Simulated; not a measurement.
# Resistance against thickness: Ag(111) / Pd(111) / Ag(111)

Runs of an Ag(111) / Pd(111) / Ag(111), by PBE; each point is a run of its own. All parts share one lattice in the plane, so those that would have another are stretched or squeezed there. The atoms stand where they were built, without relaxation.

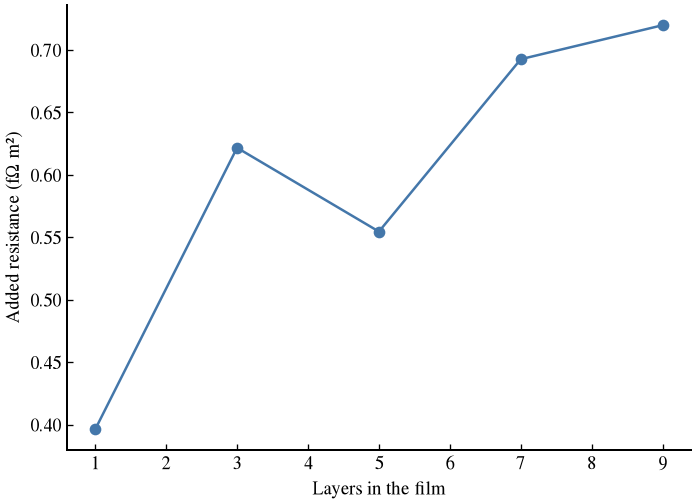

It goes from 0.40 fΩ m² at 1 to 0.72 at 9, but not along a straight line. This is what the junction has beyond the resistance of the perfect lead, a small difference of large numbers; by the program's own error estimates single points can be off by 0.1 fΩ m².

Unless a measurement is named, the values are calculated.

Wall times in the study that this comes from, which may hold more runs than are used here (SCF and transmission, PBE, cutoff 420 eV), all on 4 threads of Arm Neoverse V1, shared host:

| formula | atoms | k-mesh | wall time |
| --- | --- | --- | --- |
| Ag8Pd | 9 | 15×15×2 | 77 s |
| Ag8Pd3 | 11 | 15×15×1 | 2 min |
| Ag8Pd5 | 13 | 15×15×1 | 2.5 min |
| Ag8Pd7 | 15 | 15×15×1 | 73 s |
| Ag8Pd9 | 17 | 15×15×1 | 4 min |
